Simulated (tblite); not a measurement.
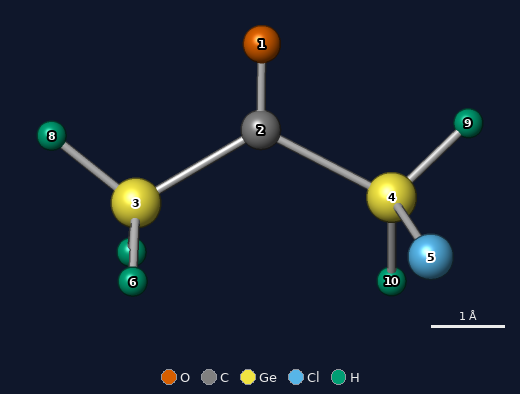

**Figure 1.** The structure as given in the input (ball-and-stick view, seen at a tilt; atoms are numbered from 1 in the order of the input). Sticks mark near contacts. Bond lengths as drawn: Cl–Ge 2.10 Å, C–Ge 2.00 to 2.04 Å, C–O 1.20 Å and Ge–H 1.49 to 1.53 Å.

**Run report: CH5ClGe2O, geometry relaxation (part 1 of 4)**

- system: CH5ClGe2O, SMILES O=[C]([GeH3])[GeH2][Cl]
- method: IPEA1-xTB, R-SCC (tblite 0.8.0)

The geometry comes from this level: GFN2-xTB.

What the program printed
```
step      energy/Eh       max grad     grad norm
   0    -18.840071300    1.078e-02    2.723e-02
   1    -18.840679420    7.131e-03    1.964e-02
   2    -18.841394764    4.203e-03    1.068e-02
   3    -18.841532682    3.861e-03    9.721e-03
   4    -18.841700924    4.568e-03    8.527e-03
   5    -18.841815673    4.128e-03    7.099e-03
   6    -18.841892364    2.958e-03    6.841e-03
   7    -18.841986225    3.769e-03    7.732e-03
   8    -18.842109161    3.130e-03    8.531e-03
   9    -18.842227887    3.444e-03    7.737e-03
  10    -18.842312620    2.672e-03    6.097e-03
  11    -18.842370620    2.311e-03    5.403e-03
  12    -18.842424279    2.586e-03    5.855e-03
  13    -18.842493653    2.620e-03    6.853e-03
  14    -18.842587883    4.120e-03    7.873e-03
  15    -18.842706861    4.623e-03    8.653e-03
  16    -18.842853608    4.332e-03    9.146e-03
  17    -18.843019989    4.614e-03    9.021e-03
  18    -18.843168556    4.814e-03    8.261e-03
  19    -18.843286373    3.974e-03    7.840e-03
  20    -18.843407563    3.165e-03    8.503e-03
  21    -18.843567790    4.412e-03    1.022e-02
  22    -18.843773533    5.326e-03    1.160e-02
  23    -18.843994712    5.135e-03    1.085e-02
  24    -18.844173074    3.486e-03    8.267e-03
  25    -18.844290715    2.856e-03    6.720e-03
  26    -18.844378462    2.606e-03    6.341e-03
  27    -18.844454279    2.513e-03    5.868e-03
  28    -18.844518307    2.499e-03    5.412e-03
  29    -18.844576248    2.207e-03    4.684e-03
  30    -18.844627775    2.395e-03    5.763e-03
  31    -18.844668177    2.716e-03    5.944e-03
  32    -18.844705931    2.411e-03    4.772e-03
  33    -18.844759770    1.525e-03    4.040e-03
  34    -18.844811170    2.300e-03    4.526e-03
  35    -18.844878537    2.287e-03    4.866e-03
  36    -18.844919836    1.527e-03    4.014e-03
  37    -18.844943804    1.599e-03    3.416e-03
  38    -18.844968303    1.590e-03    3.898e-03
  39    -18.845009656    1.785e-03    5.273e-03
  40    -18.845080497    2.641e-03    6.990e-03
  41    -18.845195115    3.312e-03    8.447e-03
  42    -18.845327575    2.868e-03    8.419e-03
  43    -18.845387634    2.485e-03    6.009e-03
  44    -18.845443617    1.924e-03    4.173e-03
  45    -18.845466481    1.634e-03    4.167e-03
  46    -18.845501987    1.617e-03    4.350e-03
  47    -18.845543001    1.728e-03    3.702e-03
  48    -18.845564626    1.614e-03    3.076e-03
  49    -18.845580136    8.913e-04    2.498e-03
  50    -18.845591497    1.172e-03    2.578e-03
  51    -18.845607564    1.880e-03    3.150e-03
  52    -18.845630424    2.039e-03    3.347e-03
  53    -18.845661246    2.311e-03    4.153e-03
  54    -18.845691693    1.409e-03    3.389e-03
  55    -18.845717502    1.100e-03    3.100e-03
  56    -18.845732855    1.074e-03    2.809e-03
  57    -18.845746451    1.190e-03    3.021e-03
  58    -18.845769424    1.639e-03    3.718e-03
  59    -18.845809215    2.067e-03    4.775e-03
  60    -18.845876383    2.972e-03    6.123e-03
  61    -18.845977553    3.735e-03    7.467e-03
  62    -18.846076955    3.352e-03    7.034e-03
  63    -18.846158444    1.761e-03    4.242e-03
  64    -18.846197547    1.158e-03    2.347e-03
  65    -18.846204585    9.647e-04    2.436e-03
  66    -18.846212689    9.776e-04    2.251e-03
  67    -18.846226288    9.101e-04    1.994e-03
  68    -18.846248289    7.371e-04    1.870e-03
  69    -18.846275534    1.115e-03    2.230e-03
  70    -18.846286580    1.035e-03    1.987e-03
  71    -18.846294274    6.094e-04    1.274e-03
  72    -18.846296907    4.072e-04    1.019e-03
  73    -18.846299328    5.010e-04    1.127e-03
  74    -18.846303089    7.182e-04    1.504e-03
  75    -18.846309343    1.002e-03    1.970e-03
  76    -18.846319791    1.409e-03    2.375e-03
  77    -18.846336172    1.690e-03    2.578e-03
  78    -18.846354569    1.482e-03    2.148e-03
  79    -18.846364149    8.185e-04    1.268e-03
  80    -18.846368009    2.348e-04    5.406e-04
  81    -18.846368540    2.257e-04    4.034e-04
  82    -18.846368805    2.218e-04    3.626e-04
  83    -18.846369157    2.187e-04    4.159e-04
  84    -18.846369749    2.424e-04    5.765e-04
  85    -18.846370781    3.228e-04    7.968e-04
  86    -18.846372577    4.590e-04    1.055e-03
  87    -18.846375576    5.941e-04    1.315e-03
  88    -18.846379925    6.634e-04    1.444e-03
  89    -18.846383006    5.589e-04    1.122e-03
  90    -18.846384758    3.515e-04    5.835e-04
  91    -18.846385360    1.841e-04    4.083e-04
  92    -18.846385630    2.073e-04    4.278e-04
  93    -18.846386074    2.461e-04    4.894e-04
  94    -18.846386823    2.854e-04    5.755e-04
  95    -18.846388041    3.270e-04    6.536e-04
  96    -18.846389704    2.626e-04    6.549e-04
  97    -18.846390588    2.503e-04    5.251e-04
  98    -18.846391137    1.818e-04    4.227e-04
  99    -18.846391455    1.920e-04    4.353e-04
 100    -18.846391977    2.961e-04    5.277e-04
 101    -18.846392884    3.967e-04    6.806e-04
 102    -18.846394500    4.986e-04    8.786e-04
 103    -18.846397341    6.012e-04    1.111e-03
 104    -18.846402054    6.836e-04    1.331e-03
 105    -18.846408481    6.557e-04    1.353e-03
 106    -18.846411773    4.320e-04    9.476e-04
 107    -18.846413364    1.186e-04    3.818e-04
 108    -18.846413631    9.460e-05    2.479e-04
 109    -18.846413739    8.793e-05    2.252e-04
 110    -18.846413864    9.398e-05    2.205e-04
 111    -18.846414021    9.629e-05    2.230e-04
 112    -18.846414172    9.430e-05    1.821e-04
 113    -18.846414259    4.860e-05    1.107e-04
 114    -18.846414288    1.988e-05    4.051e-05
converged: True - Optimization terminated successfully.
final geometry (angstrom)
O     -2.236653     0.511087     0.096513
C     -1.083085     0.219114     0.038551
Ge     0.006532    -0.613999     1.490673
Ge     0.139685     0.442125    -1.527476
Cl     0.979486     2.359809    -1.240647
H      1.400169    -0.037446     1.484657
H      0.233227    -2.040347     1.066973
H     -0.420672    -0.688982     2.927742
H     -0.305705     0.381739    -2.954417
H      1.287015    -0.533089    -1.382578
E(total): -49481.25317488 kJ/mol
HOMO -12.0539 eV
LUMO -9.1400 eV, gap 2.9139 eV
|mu|: 2.0225 D, components -0.2878 -1.8611 -0.7375
Charges: O1=-0.1558 C2=+0.2204 Ge3=-0.3342 Ge4=-0.1510 Cl5=+0.0382 H6=+0.0838 H7=+0.0839 H8=+0.0833 H9=+0.0661 H10=+0.0654
```

Trajectory as extended XYZ (Å, eV, eV/Å), 79 of the 115 frames kept, from step=0 to step=114
```
10
Properties=species:S:1:pos:R:3:forces:R:3 step=0 energy=-512.66446
O    -1.9749    0.5037    0.1054   -0.1237  -0.0483   0.0309
C    -0.8256    0.1510    0.0702    0.4115   0.1759  -0.3951
Ge    0.0539   -0.6683    1.6630   -0.3470   0.2178  -0.4737
Ge    0.1900    0.4485   -1.6705   -0.4910  -0.5546   0.1549
Cl    1.2106    2.2761   -1.5167    0.0755   0.1440   0.0194
H     1.2227    0.1614    2.0893    0.1206  -0.0589   0.0952
H     0.5976   -2.0110    1.2799    0.0690  -0.0296   0.0697
H    -0.9236   -0.8114    2.7822    0.1215  -0.0787   0.1579
H    -0.7933    0.5616   -2.8207    0.4765  -0.0600   0.3091
H     1.2428   -0.6116   -1.9821   -0.3130   0.2923   0.0318
10
Properties=species:S:1:pos:R:3:forces:R:3 step=1 energy=-512.68101
O    -1.9762    0.5032    0.1057    0.1956  -0.1275  -0.0087
C    -0.8214    0.1529    0.0661    0.0012   0.2415  -0.3003
Ge    0.0503   -0.6660    1.6581   -0.2350   0.1879  -0.3667
Ge    0.1849    0.4428   -1.6689   -0.3050  -0.3299   0.1759
Cl    1.2114    2.2776   -1.5165   -0.0045   0.0050   0.0158
H     1.2239    0.1608    2.0903    0.0565  -0.1008   0.0674
H     0.5983   -2.0113    1.2807    0.0492   0.0136   0.0729
H    -0.9224   -0.8122    2.7838    0.1389  -0.0639   0.1038
H    -0.7884    0.5610   -2.8175    0.3646  -0.0510   0.2069
H     1.2396   -0.6086   -1.9817   -0.2615   0.2250   0.0331
10
Properties=species:S:1:pos:R:3:forces:R:3 step=3 energy=-512.70422
O    -1.9735    0.4992    0.1050   -0.0027  -0.0112  -0.0924
C    -0.8164    0.1624    0.0527   -0.1474   0.0862   0.0198
Ge    0.0401   -0.6572    1.6413    0.0301   0.0594  -0.0524
Ge    0.1722    0.4292   -1.6600    0.1095   0.1739   0.1126
Cl    1.2104    2.2765   -1.5157   -0.1216  -0.1986   0.0228
H     1.2261    0.1552    2.0934   -0.0467  -0.1617   0.0158
H     0.6005   -2.0100    1.2844    0.0014   0.1088   0.0673
H    -0.9150   -0.8153    2.7883    0.1787  -0.0258  -0.0324
H    -0.7719    0.5586   -2.8092    0.0609  -0.0222  -0.0862
H     1.2276   -0.5987   -1.9802   -0.0622  -0.0089   0.0252
10
Properties=species:S:1:pos:R:3:forces:R:3 step=4 energy=-512.70880
O    -1.9751    0.4985    0.1026   -0.0083   0.0022  -0.1012
C    -0.8163    0.1666    0.0493   -0.2349   0.0610   0.0962
Ge    0.0379   -0.6531    1.6351    0.0417   0.0047   0.0256
Ge    0.1714    0.4297   -1.6544    0.0746   0.1579  -0.0241
Cl    1.2070    2.2712   -1.5149   -0.0570  -0.0853   0.0418
H     1.2255    0.1495    2.0947   -0.0040  -0.1182   0.0209
H     0.6011   -2.0070    1.2871    0.0007   0.0930   0.0414
H    -0.9085   -0.8168    2.7889    0.1574  -0.0166  -0.0416
H    -0.7658    0.5574   -2.8091    0.0317  -0.0223  -0.0904
H     1.2226   -0.5960   -1.9792   -0.0017  -0.0762   0.0314
10
Properties=species:S:1:pos:R:3:forces:R:3 step=6 energy=-512.71401
O    -1.9809    0.4989    0.0962   -0.1213   0.0307  -0.0554
C    -0.8223    0.1726    0.0488   -0.1267   0.0215   0.0290
Ge    0.0371   -0.6485    1.6293    0.0036  -0.0057   0.0302
Ge    0.1726    0.4350   -1.6497   -0.0618  -0.0508  -0.1097
Cl    1.2021    2.2637   -1.5122    0.0801   0.1521   0.0637
H     1.2254    0.1391    2.0971    0.0915  -0.0231   0.0379
H     0.6020   -2.0004    1.2915    0.0184   0.0108  -0.0166
H    -0.8955   -0.8193    2.7884    0.0685  -0.0216   0.0373
H    -0.7578    0.5552   -2.8126    0.0290  -0.0205  -0.0656
H     1.2173   -0.5963   -1.9767    0.0186  -0.0935   0.0491
10
Properties=species:S:1:pos:R:3:forces:R:3 step=7 energy=-512.71656
O    -1.9866    0.4998    0.0916   -0.1635   0.0341  -0.0149
C    -0.8284    0.1759    0.0495   -0.0280   0.0061  -0.0546
Ge    0.0370   -0.6465    1.6275   -0.0089   0.0241  -0.0008
Ge    0.1724    0.4373   -1.6498   -0.0844  -0.1271  -0.0655
Cl    1.2011    2.2629   -1.5095    0.1071   0.1938   0.0634
H     1.2272    0.1333    2.0991    0.1174   0.0156   0.0360
H     0.6028   -1.9967    1.2933    0.0257  -0.0344  -0.0495
H    -0.8874   -0.8209    2.7888    0.0113  -0.0288   0.0986
H    -0.7535    0.5536   -2.8162    0.0188  -0.0131  -0.0735
H     1.2152   -0.5988   -1.9744    0.0045  -0.0704   0.0610
10
Properties=species:S:1:pos:R:3:forces:R:3 step=9 energy=-512.72314
O    -2.0074    0.5030    0.0785   -0.0858  -0.0066   0.0712
C    -0.8485    0.1867    0.0477    0.0723  -0.0161  -0.1771
Ge    0.0364   -0.6385    1.6212   -0.0069   0.0793  -0.0273
Ge    0.1685    0.4383   -1.6514   -0.0168  -0.0820   0.0539
Cl    1.2025    2.2679   -1.4988    0.0413   0.0541   0.0420
H     1.2375    0.1173    2.1061    0.0948   0.0674  -0.0084
H     0.6062   -1.9880    1.2958    0.0067  -0.0704  -0.1186
H    -0.8641   -0.8271    2.7953   -0.0725  -0.0309   0.1656
H    -0.7400    0.5488   -2.8299   -0.0055   0.0115  -0.0964
H     1.2088   -0.6083   -1.9646   -0.0276  -0.0063   0.0952
10
Properties=species:S:1:pos:R:3:forces:R:3 step=10 energy=-512.72545
O    -2.0160    0.5039    0.0747   -0.0003  -0.0323   0.0776
C    -0.8561    0.1908    0.0442    0.0400  -0.0219  -0.1374
Ge    0.0359   -0.6342    1.6185    0.0003   0.0604   0.0024
Ge    0.1664    0.4371   -1.6517    0.0207   0.0105   0.0423
Cl    1.2040    2.2711   -1.4939   -0.0161  -0.0566   0.0313
H     1.2434    0.1125    2.1087    0.0505   0.0615  -0.0369
H     0.6077   -1.9858    1.2947   -0.0212  -0.0284  -0.1245
H    -0.8564   -0.8300    2.8006   -0.0503  -0.0183   0.1170
H    -0.7349    0.5471   -2.8367    0.0066   0.0173  -0.0784
H     1.2059   -0.6123   -1.9591   -0.0301   0.0078   0.1066
10
Properties=species:S:1:pos:R:3:forces:R:3 step=12 energy=-512.72848
O    -2.0237    0.5031    0.0741    0.0811  -0.0513   0.0357
C    -0.8629    0.1935    0.0362   -0.0237  -0.0297   0.0379
Ge    0.0355   -0.6283    1.6169    0.0035  -0.0089   0.0442
Ge    0.1646    0.4364   -1.6520    0.0099   0.0910  -0.0568
Cl    1.2052    2.2725   -1.4875   -0.0565  -0.1330   0.0273
H     1.2513    0.1108    2.1094   -0.0211   0.0260  -0.0664
H     0.6078   -1.9846    1.2878   -0.0663   0.0741  -0.0938
H    -0.8508   -0.8334    2.8102    0.0386   0.0110  -0.0214
H    -0.7293    0.5462   -2.8464    0.0537   0.0150  -0.0161
H     1.2023   -0.6162   -1.9487   -0.0192   0.0059   0.1094
10
Properties=species:S:1:pos:R:3:forces:R:3 step=13 energy=-512.73037
O    -2.0271    0.5016    0.0752    0.0804  -0.0505   0.0058
C    -0.8662    0.1941    0.0315   -0.0275  -0.0309   0.1348
Ge    0.0353   -0.6248    1.6169    0.0026  -0.0385   0.0444
Ge    0.1639    0.4378   -1.6531   -0.0296   0.0621  -0.0935
Cl    1.2047    2.2704   -1.4831   -0.0404  -0.1033   0.0309
H     1.2558    0.1109    2.1082   -0.0508   0.0071  -0.0743
H     0.6063   -1.9826    1.2811   -0.0810   0.1143  -0.0711
H    -0.8473   -0.8352    2.8160    0.0831   0.0263  -0.0908
H    -0.7251    0.5461   -2.8527    0.0734   0.0128   0.0107
H     1.1997   -0.6184   -1.9399   -0.0101   0.0006   0.1032
10
Properties=species:S:1:pos:R:3:forces:R:3 step=15 energy=-512.73617
O    -2.0398    0.4952    0.0765   -0.0038  -0.0352  -0.0312
C    -0.8789    0.1963    0.0222    0.0364  -0.0136   0.2377
Ge    0.0349   -0.6129    1.6166    0.0124  -0.0447  -0.0063
Ge    0.1590    0.4437   -1.6589   -0.1272  -0.1310  -0.0264
Cl    1.2016    2.2596   -1.4656    0.0505   0.0644   0.0425
H     1.2688    0.1084    2.1017   -0.0862  -0.0077  -0.0823
H     0.5983   -1.9690    1.2566   -0.0794   0.1126  -0.0393
H    -0.8275   -0.8408    2.8313    0.1179   0.0520  -0.1780
H    -0.7056    0.5458   -2.8756    0.0655   0.0142   0.0128
H     1.1892   -0.6262   -1.9048    0.0139  -0.0109   0.0705
10
Properties=species:S:1:pos:R:3:forces:R:3 step=16 energy=-512.74017
O    -2.0498    0.4900    0.0760   -0.0655  -0.0267  -0.0213
C    -0.8883    0.1985    0.0198    0.0703   0.0098   0.2025
Ge    0.0347   -0.6045    1.6155    0.0267  -0.0104  -0.0512
Ge    0.1531    0.4458   -1.6628   -0.1345  -0.2228   0.0861
Cl    1.1998    2.2524   -1.4518    0.0885   0.1353   0.0439
H     1.2767    0.1050    2.0958   -0.0761   0.0087  -0.0806
H     0.5912   -1.9564    1.2388   -0.0570   0.0505  -0.0431
H    -0.8094   -0.8442    2.8390    0.0856   0.0561  -0.1673
H    -0.6892    0.5455   -2.8923    0.0352   0.0161  -0.0128
H     1.1811   -0.6321   -1.8778    0.0269  -0.0167   0.0438
10
Properties=species:S:1:pos:R:3:forces:R:3 step=18 energy=-512.74874
O    -2.0732    0.4760    0.0744   -0.1216  -0.0213   0.0408
C    -0.9078    0.2054    0.0218   -0.0048   0.0695   0.0346
Ge    0.0352   -0.5851    1.6091    0.0603   0.0556  -0.1165
Ge    0.1348    0.4416   -1.6653   -0.0155  -0.1555   0.2475
Cl    1.1985    2.2400   -1.4192    0.0487   0.0715   0.0232
H     1.2909    0.0981    2.0787    0.0102   0.0814  -0.0673
H     0.5730   -1.9268    1.1968    0.0024  -0.1144  -0.0790
H    -0.7652   -0.8493    2.8490   -0.0385   0.0468  -0.0693
H    -0.6501    0.5455   -2.9296    0.0056   0.0036  -0.0003
H     1.1638   -0.6453   -1.8158    0.0532  -0.0372  -0.0139
10
Properties=species:S:1:pos:R:3:forces:R:3 step=19 energy=-512.75194
O    -2.0816    0.4698    0.0753   -0.1193  -0.0173   0.0634
C    -0.9140    0.2086    0.0250   -0.0859   0.0813  -0.0193
Ge    0.0364   -0.5780    1.6048    0.0698   0.0373  -0.1106
Ge    0.1271    0.4363   -1.6618    0.0528  -0.0331   0.2044
Cl    1.1990    2.2366   -1.4074   -0.0025  -0.0170   0.0108
H     1.2949    0.0981    2.0703    0.0573   0.1073  -0.0597
H     0.5657   -1.9179    1.1797    0.0148  -0.1384  -0.0835
H    -0.7506   -0.8495    2.8495   -0.0749   0.0415  -0.0369
H    -0.6359    0.5459   -2.9417    0.0269  -0.0124   0.0611
H     1.1589   -0.6500   -1.7938    0.0610  -0.0491  -0.0295
10
Properties=species:S:1:pos:R:3:forces:R:3 step=20 energy=-512.75524
O    -2.0888    0.4640    0.0780   -0.1088  -0.0095   0.0744
C    -0.9189    0.2118    0.0290   -0.1628   0.0768  -0.0475
Ge    0.0387   -0.5725    1.6000    0.0710  -0.0088  -0.0847
Ge    0.1211    0.4303   -1.6557    0.1094   0.0883   0.1042
Cl    1.1998    2.2339   -1.3982   -0.0490  -0.0992   0.0033
H     1.2979    0.1014    2.0613    0.0932   0.1158  -0.0539
H     0.5592   -1.9132    1.1639    0.0160  -0.1174  -0.0721
H    -0.7412   -0.8480    2.8476   -0.0843   0.0379  -0.0261
H    -0.6246    0.5465   -2.9491    0.0593  -0.0326   0.1372
H     1.1567   -0.6541   -1.7768    0.0559  -0.0514  -0.0349
10
Properties=species:S:1:pos:R:3:forces:R:3 step=22 energy=-512.76520
O    -2.1111    0.4497    0.0909   -0.0474   0.0192   0.0644
C    -0.9362    0.2213    0.0400   -0.2468  -0.0005  -0.0581
Ge    0.0498   -0.5632    1.5849    0.0290  -0.1146   0.0167
Ge    0.1129    0.4172   -1.6345    0.1690   0.2301  -0.1701
Cl    1.2011    2.2251   -1.3777   -0.0861  -0.1776   0.0126
H     1.3080    0.1198    2.0343    0.0994   0.0596  -0.0624
H     0.5439   -1.9108    1.1216    0.0026   0.0314  -0.0020
H    -0.7283   -0.8399    2.8369   -0.0207   0.0309  -0.0598
H    -0.5976    0.5468   -2.9552    0.1236  -0.0828   0.2739
H     1.1576   -0.6661   -1.7412   -0.0227   0.0042  -0.0151
10
Properties=species:S:1:pos:R:3:forces:R:3 step=23 energy=-512.77122
O    -2.1291    0.4417    0.0996   -0.0064   0.0366   0.0457
C    -0.9522    0.2281    0.0445   -0.1943  -0.0715  -0.0508
Ge    0.0574   -0.5582    1.5748   -0.0144  -0.1082   0.0573
Ge    0.1113    0.4133   -1.6230    0.1304   0.1750  -0.2244
Cl    1.2003    2.2165   -1.3638   -0.0420  -0.1129   0.0333
H     1.3173    0.1316    2.0168    0.0531  -0.0012  -0.0834
H     0.5349   -1.9089    1.0951    0.0006   0.1055   0.0381
H    -0.7194   -0.8348    2.8303    0.0318   0.0244  -0.0838
H    -0.5778    0.5451   -2.9555    0.1200  -0.0977   0.2640
H     1.1572   -0.6744   -1.7186   -0.0787   0.0500   0.0040
```

The tblite run behind this (10 atoms in its input) took 5.4 s of wall time on one thread of Intel Xeon at 2.5 GHz (Skylake/Cascade Lake). The host was shared with other jobs.
